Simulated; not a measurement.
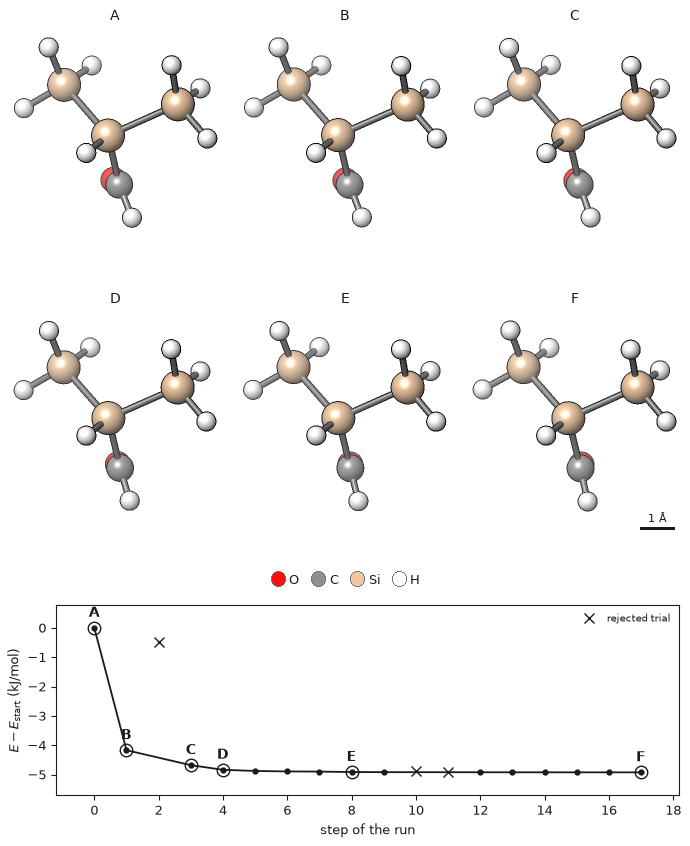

Frames of a relaxation of CH8OSi3, marked on the history of the run. A ball-and-stick model, seen at a tilt.

The start comes from PBE-D4/def2-SVP.

These are results of RKS PBE0-D4/def2-TZVP, not measurements.

Input file:
```yaml
crystal:
  periodic: [false, false, false]
  atoms:
    - {symbol: O, position_ang: [-2.159251, 1.113282, -1.012127]}
    - {symbol: C, position_ang: [-1.024184, 1.536035, -0.881116]}
    - {symbol: Si, position_ang: [0.453762, 0.328309, -0.465987]}
    - {symbol: Si, position_ang: [0.900770, 0.531448, 1.839463]}
    - {symbol: Si, position_ang: [-0.368432, -1.810344, -0.990470]}
    - {symbol: H, position_ang: [-0.808571, 2.649369, -0.974935]}
    - {symbol: H, position_ang: [1.686956, 0.732196, -1.238118]}
    - {symbol: H, position_ang: [1.304924, 1.941025, 2.182408]}
    - {symbol: H, position_ang: [2.012010, -0.403945, 2.235474]}
    - {symbol: H, position_ang: [-0.340715, 0.174839, 2.611105]}
    - {symbol: H, position_ang: [-0.895488, -1.832881, -2.398645]}
    - {symbol: H, position_ang: [-1.471276, -2.162273, -0.032007]}
    - {symbol: H, position_ang: [0.729994, -2.831662, -0.860045]}
basis:
  gaussian: {orbitals: def2-TZVP}
hamiltonian: {xc: pbe0, dispersion: d4}
relax: {f_tol: 0.005, max_steps: 150}
```

Run as
```bash
dft run in.yaml --threads 4 --pin off --events-out ev --progress --plain --max-ram 10444MiB
```

Q: What happens along the run?

A: The largest move after the best rigid fit is that of O1, 0.25 Å. Largest moves by element: O 0.25 Å, H 0.15 Å, Si 0.06 Å, C 0.05 Å. Among the contacts that change: C2–Si3 1.953 → 1.931 Å, C2–H6 1.138 → 1.116 Å, Si4–H10 1.505 → 1.486 Å, Si5–H12 1.503 → 1.485 Å. Among the angles between lasting bonds that change: C2–Si3–Si5 104.5° → 108.5°, C2–Si3–H7 110.1° → 108.1°. After 14 accepted moves (17 points after the start) the energy has fallen by 4.92 kJ/mol. The largest force component goes from 1.2 to 0.003 eV/Å. The line search rejected the trial steps at points 2, 10, 11 of the run, counted from 0. From step 0 to 1: O1 moves most (0.07 Å), energy −4.17 kJ/mol. From step 1 to 3: H6 moves most (0.04 Å), energy −0.51 kJ/mol. From step 3 to 4: O1 moves most (0.05 Å), energy −0.16 kJ/mol. From step 4 to 8: O1 moves most (0.07 Å), energy −0.08 kJ/mol. From step 8 to 17: O1 moves most (0.04 Å), energy −0.01 kJ/mol.

| step | E − E(0), kJ/mol | largest force component, eV/Å | note |
| --- | --- | --- | --- |
| 0 | 0.00 | 1.1689 |  |
| 1 | -4.17 | 0.1948 |  |
| 2 | -0.48 | 1.0463 | rejected |
| 3 | -4.68 | 0.0612 |  |
| 4 | -4.84 | 0.0409 |  |
| 5 | -4.88 | 0.0588 |  |
| 6 | -4.89 | 0.0738 |  |
| 7 | -4.90 | 0.0235 |  |
| 8 | -4.91 | 0.0211 |  |
| 9 | -4.92 | 0.0357 |  |
| 10 | -4.89 | 0.0796 | rejected |
| 11 | -4.91 | 0.0403 | rejected |
| 12 | -4.92 | 0.0060 |  |
| 13 | -4.92 | 0.0055 |  |
| 14 | -4.92 | 0.0096 |  |
| 15 | -4.92 | 0.0127 |  |
| 16 | -4.92 | 0.0108 |  |
| 17 | -4.92 | 0.0030 |  |

The PBE0-D4/def2-TZVP relaxation behind this (13 atoms in its input) took 83 s of wall time on 4 threads of Arm Neoverse V1. The host was shared with other jobs. The program was a development build.
